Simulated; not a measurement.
# 1T-MnSSe bilayer (like faces together) in a perpendicular field, part 4 of 4

What dipole does a perpendicular field induce in the 1T-MnSSe bilayer (like faces together)? A positive field points along +c.

Plane-wave DFT, PBE-D4, built-in PAW.

So far. Step 9 (Relaxing in the field, field 0.1 V/Å): The dipole is 0.0570 e·Å. Step 10 (Field on, atoms free, field -0.1 V/Å): The dipole is -0.0561 e·Å.

### Step 11. Response, atoms relaxed (continued)

Local field over the applied field, running mean. From the potentials at -0.1 and 0.1 V/Å; running mean over 2.5 Å. Local field over applied field against z:

```tsv
z (Å)	local field over applied field
6	0.961
8	0.443
10	0.0125
12	0.00874
14	0.00842
16	0.00998
18	0.315
20	0.924
22	0.999
```

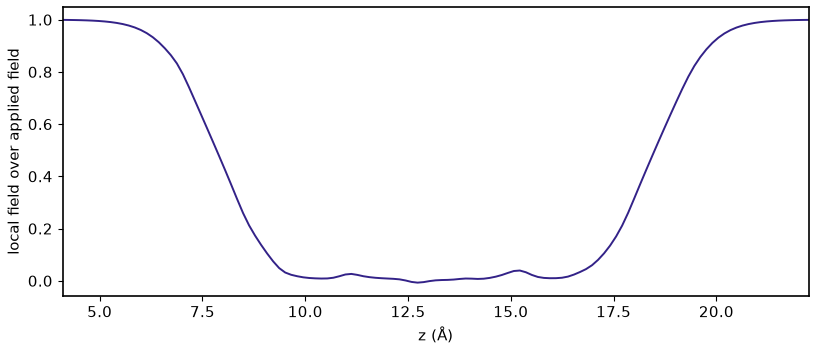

Local field over applied field against z.

The induced electron density oscillates, so the rows of the table below give means over windows of 1 Å about each position, cut where the curve ends. Its maxima inside the range that stand out by 2 % of the span (Å: e/Å³ per V/Å): 7.8: 0.00274, 9.2: 0.0144, 11.1: 9.6e-4, 13.9: 0.00127, 15.5: 0.00387, 16.5: -0.00172, 17.6: 0.00426. Its minima: 8.8: -0.0126, 10.2: -4.4e-4, 12.4: -4.2e-4, 15.1: -2.9e-4, 16.1: -0.00453, 17.1: -0.0063, 18.4: -0.00320.

Electrons, planar mean, per unit field. Induced electron density against z; means over each step:

```tsv
z (Å)	induced electron density (e/Å³ per V/Å)
5	2.8e-5
6	2.2e-4
7	0.00129
8	0.00127
9	9.5e-4
10	0.00127
11	7.2e-4
12	-1.0e-4
13	4.8e-5
14	8.4e-4
15	6.6e-4
16	-0.00141
17	-0.00284
18	-3.5e-4
19	-0.00210
20	-4.4e-4
21	-5.8e-5
22	-7.9e-6
```

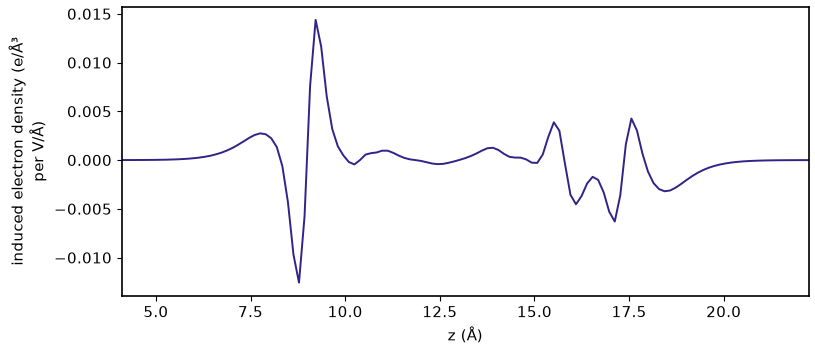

Induced electron density against z.

The induced dipole is that of a conductor 10.64 Å thick.

### Step 12. Varying the input

This step: plane-wave DFT, PBE-D4, built-in PAW.

A run with a changed input: it repeats the earlier run at 0.1 V/Å with scf.n_extra_bands to 2, kpoints.mp_grid.grid from [18, 18, 1] to [12, 12, 1] and accuracy to medium.

input.yaml reads:

```yaml
crystal:
  lattice:
    - [3.3318591227, 0.0, 0.0]
    - [-1.6659295613, 2.8854746421, 0.0]
    - [0.0, 0.0, 26.3417004015]
  atoms:
    - { symbol: Se, position: [0.6666666667, 0.3333333333, 0.3416635928], spin: -0.04 }
    - { symbol: Mn, position: [0.0, 0.0, 0.3997398298], spin: 2.55 }
    - { symbol: S, position: [0.3333333333, 0.6666666667, 0.4476786081], spin: -0.02 }
    - { symbol: Se, position: [0.0, 0.0, 0.6583364072], spin: -0.04 }
    - { symbol: Mn, position: [0.3333333333, 0.6666666667, 0.6004266469], spin: 2.55 }
    - { symbol: S, position: [0.6666666667, 0.3333333333, 0.5522625707], spin: -0.03 }
magnetization:
  spin_polarized: true
kpoints:
  mp_grid: { grid: [12, 12, 1] }
  band_path:
    path: [[0, 0, 0], [0.5, 0, 0], [0.33333333, 0.33333333, 0], [0, 0, 0]]
    npoints: 16
hamiltonian:
  xc: pbe
  dispersion: d4
scf:
  occupations: { method: fermi_dirac, width: 0.05 }
  convergence: { dr2_threshold: 1.0e-10 }
  n_extra_bands: 2
efield:
  axis: 3
  dipole_correction: true
  ramp_position: 0.9582
  ramp_width: 0.0835
  amplitude: 0.1
output:
  write_potential: true
  write_density: true
  volumetric_format: npy
accuracy: medium
```

Launch:

```sh
> dft run input.yaml --threads 4 --pin off --max-ram 6144MiB --backend cpu --events-out ev --progress --plain --runs-dir out
```

The program printed:

```text
Error: inconsistent input (scf.n_extra_bands): n_bands = 39 cannot host the net starting moment |Σ_I m_I| = 4.9700 μB: with N_el = 74 the majority spin channel must hold (N_el + |M|)/2 = 39.4850 electrons at no more than one per band — at least 40 bands (39 bands cap the reachable moment at 2·n_bands − N_el = 4.0000 μB); raise scf.n_extra_bands until at least 40 bands are solved (omitted, it auto-derives to 48) or lower the seeds (crystal.atoms[].spin / magnetization.per_species / magnetization.initial_magnetization)
```

Elapsed: 0.05 s, on 4 threads of Intel Xeon Platinum 8488C (Sapphire Rapids), shared host; peak memory 0.11 GiB.

The input was rejected at the start.

The program's message: “Error: inconsistent input (scf.n_extra_bands): n_bands = 39 cannot host the net starting moment |Σ_I m_I| = 4.9700 μB: with N_el = 74 the majority spin channel must hold (N_el + |M|)/2 = 39.4850 elect …”

### Step 13. A changed input

An input spoilt on purpose, to show how the run answers: it repeats the earlier run at 0.1 V/Å with scf.occupations from method: fermi_dirac, width: 0.05 to method: fixed, and scf.max_iter set to 80.

input.yaml: that of step 12 with these lines changed.

```diff
@@ -15,3 +15,3 @@
 kpoints:
-  mp_grid: { grid: [12, 12, 1] }
+  mp_grid: { grid: [18, 18, 1] }
   band_path:
@@ -23,5 +23,5 @@
 scf:
-  occupations: { method: fermi_dirac, width: 0.05 }
+  occupations: { method: fixed }
   convergence: { dr2_threshold: 1.0e-10 }
-  n_extra_bands: 2
+  max_iter: 80
 efield:
@@ -36,2 +36 @@
   volumetric_format: npy
-accuracy: medium
```

The program printed:

```text
Error: inconsistent input (scf.occupations.method, magnetization): a σ = 0 step fill (method: fixed, or a smearing width below the step floor) with no hard lock on the total moment puts the same N_el/2 bands in each spin channel, which gives a total moment of zero, but the starting moments sum to +4.9700 μB; make the starting moments (crystal.atoms[].spin / magnetization.per_species / magnetization.initial_magnetization) sum to zero, or set magnetization.spin_locking.lock_magnetization: hard with an even integer magnetization.initial_magnetization, or use a smearing method with a finite width, such as fermi_dirac
```

The job ended after 0.05 s (4 threads; peak memory 0.1 GiB).

The input was rejected at the start.

The program's message: “Error: inconsistent input (scf.occupations.method, magnetization): a σ = 0 step fill (method: fixed, or a smearing width below the step floor) with no hard lock on the total moment puts the same N_el/ …”

The fault put into the input: fixed occupations, which need whole filled bands.

### Step 14. Results

```
gap without field                             : none
work function, upper face                     : 5.00 eV
equivalent conductor thickness, atoms held    : 10.6 Å
equivalent conductor thickness, atoms relaxed : 10.6 Å
```

The induced dipole equals that of a perfect conductor 10.63 Å thick, while the outer atoms lie 8.34 Å apart. There is no gap over 0.03 eV, with or without the field. For an open d or f shell that can be the fault of a semilocal functional without a Hubbard term. The magnetic order is the one reached from the typed start; other orders were not compared. Spin-orbit coupling is left out.

[Logs are printed without paths, hosts, clocks, repeated set-up lines and the standing remarks that a program may print on its own settings, such as how far it seeks lower states.]

[Hosts, paths, dates, database ids (printed as entryN), source tags and the programs' standing remarks are cut or masked in the printed files.]

[Maps of the electrostatic potential energy from the program leave out the sawtooth potential of an applied field or a dipole correction, so their vacuum need not be flat; planar profiles and work functions include it.]
